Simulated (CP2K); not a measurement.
# Pyrimidine: C 1s absorption

The C K edge of one free molecule of pyrimidine (C₄H₄N₂), computed by linear-response time-dependent DFT in CP2K (PBE with 45 % exact exchange, aug-cc-pVDZ basis) at a relaxed geometry; the core level is corrected by the GW2X method. Each line is drawn as a Gaussian of 0.6 eV full width. Dashed lines mark the ionisation thresholds.

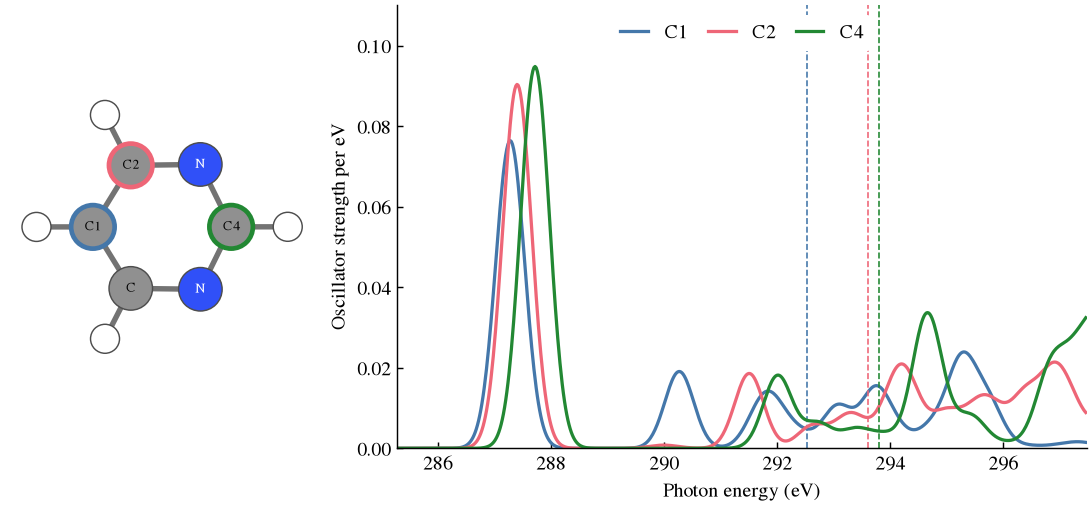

The first maxima lie at 287.3 eV for C1 (bonded to two C and H), 287.4 eV for C2 (bonded to C, N and H) and 287.7 eV for C4 (bonded to two N and H). The level of C4 is the deepest: its ionisation energy, 293.8 eV, exceeds that of C1 by 1.3 eV. C2 stands for two atoms with the same bonds; the curves are for one atom. C 1s lines computed in this way lie anywhere from about right to 2.5 eV too high, depending on the molecule; vibrations are left out. Above the threshold the continuum is cut into single lines by the finite basis, so their positions mean little.

Measured cost: 17 s on 4 threads of Arm Neoverse V2, shared host (CP2K, core-level spectrum, PBEh(45%), all-electron, C4H4N2, 10 atoms, basis aug-cc-pVDZ).
